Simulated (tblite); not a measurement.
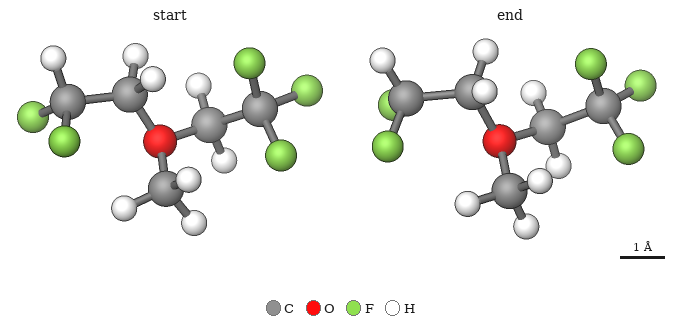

The structure of C5H8F5O (charge +1) before (left) and after (right) a relaxation, at one scale.

Style: ball-and-stick. Shown at a tilt.

Level of theory: GFN2-xTB geometry optimisation, gas phase (tblite). 

> What changed between the two?

Over 130 geometry steps the energy falls by 122.4 kJ/mol. The largest moves after the best rigid fit, 0.68 Å, are those of F atoms. By element the largest moves are F 0.68 Å, H 0.66 Å, C 0.39 Å, O 0.11 Å. Some distances before and after: C–O 1.354 → 1.466 Å, C–F 1.409 → 1.319 Å, C–C 1.486 → 1.548 Å, C–O 1.381 → 1.440 Å. Bond angles that change, for instance: O–C–C 119.1° → 107.6°, C–O–C 120.7° → 112.9°, H–C–H 103.3° → 110.0°. Groups turn about C–O by about 25°. Cost: 0.75 s on 2 threads of Intel(R) Xeon(R) Platinum 8488C, on a shared host.
